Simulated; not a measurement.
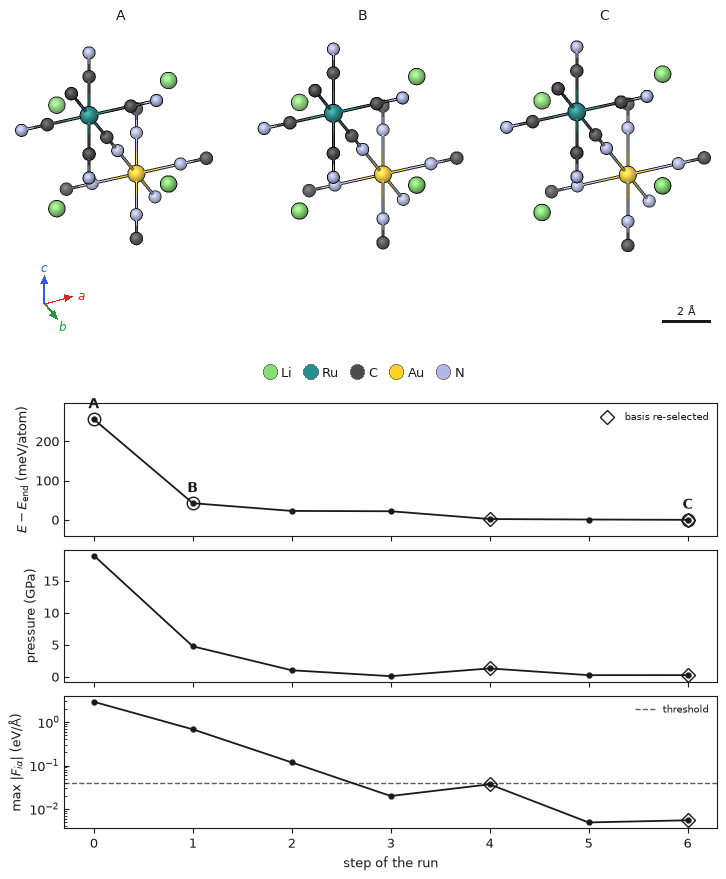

Frames of a relaxation of crystalline Li2RuAuC6N6 (a generated structure, set up in Fm-3m) (coarse preliminary run), marked on the history of the run. Style: ball-and-stick. Shown: the atoms within 5.0 Å of the atom that moves most (axes of the conventional cell (4 times the calculation's cell)), from a free direction. Lengths and directions refer to the drawn axes.

All numbers below come from DFT PBE, scalar-relativistic, plane waves, PAW.

The input:
```yaml
crystal:
  lattice:
    - [0.0, 5.0735, 5.0735]
    - [5.0735, 0.0, 5.0735]
    - [5.0735, 5.0735, 0.0]
  atoms:
    - { symbol: Li, position: [0.25, 0.25, 0.25] }
    - { symbol: Li, position: [0.75, 0.75, 0.75] }
    - { symbol: Ru, position: [0.0, 0.0, 0.0], spin: 1.0 }
    - { symbol: C, position: [0.81314674, 0.18685326, 0.18685326] }
    - { symbol: C, position: [0.18685326, 0.81314674, 0.18685326] }
    - { symbol: C, position: [0.18685326, 0.18685326, 0.81314674] }
    - { symbol: C, position: [0.18685326, 0.81314674, 0.81314674] }
    - { symbol: C, position: [0.81314674, 0.18685326, 0.81314674] }
    - { symbol: C, position: [0.81314674, 0.81314674, 0.18685326] }
    - { symbol: Au, position: [0.5, 0.5, 0.5] }
    - { symbol: "N", position: [0.69784173, 0.30215827, 0.30215827] }
    - { symbol: "N", position: [0.30215827, 0.69784173, 0.30215827] }
    - { symbol: "N", position: [0.30215827, 0.30215827, 0.69784173] }
    - { symbol: "N", position: [0.30215827, 0.69784173, 0.69784173] }
    - { symbol: "N", position: [0.69784173, 0.30215827, 0.69784173] }
    - { symbol: "N", position: [0.69784173, 0.69784173, 0.30215827] }
basis:
  ecutwfc: 420
kpoints:
  mp_grid: { grid: [4, 4, 4] }
hamiltonian:
  xc: pbe
scf:
  occupations: { method: gaussian, width: 0.1 }
  lower_state_search: "off"
output:
  forces: true
  stress: true
  eigenvalues: true
  populations: true
magnetization:
  spin_polarized: true
relax:
  adjacent_minimum: "off"
  f_tol: 0.04
  max_steps: 70
  cell: { stress_tol: 0.4 }
```

Run as
```bash
dft run input.yaml --threads 1 --pin off --max-ram 2560MiB --backend cpu --events-out ev --progress --plain --runs-dir out
```

### Describe the path.

The largest moves relative to the cell, 0.13 Å, are those of N11, N12, N13, N14, N15 and N16. N12 goes along −b. By element the largest moves are N 0.13 Å, C 0.04 Å. Li and Ru and Au stay in place. The volume changes by +25.7 %, with a = b = c 10.147 → 10.950 Å (+7.9 %). Some distances before and after: Au10–N11 2.008 → 2.292 Å, Ru3–C4 1.896 → 2.008 Å, C4–N11 1.170 → 1.176 Å. The space group stays Fm-3m (No. 225). The energy falls by 256 meV per atom in 4 accepted moves (6 points after the start). Largest force component: 2.9 eV/Å at the start, 0.0055 eV/Å at the end. The pressure goes from 18.95 to 0.28 GPa. The SCF was repeated twice at an unchanged geometry on a basis and grid sized afresh for the cell, which shifted the energy by 19.9 meV per atom at most. The run took 2 min on 1 thread of AMD EPYC 7R13 Processor (Zen 3), on a shared host, peak memory 0.9 GiB. Energy changes below include the shifts from bases selected anew. From step 0 to 1: N atoms move most (0.07 Å), volume +15.3 %, energy −214 meV per atom. From step 1 to 6: N atoms move most (0.05 Å), volume +9.0 %, energy −42.4 meV per atom.
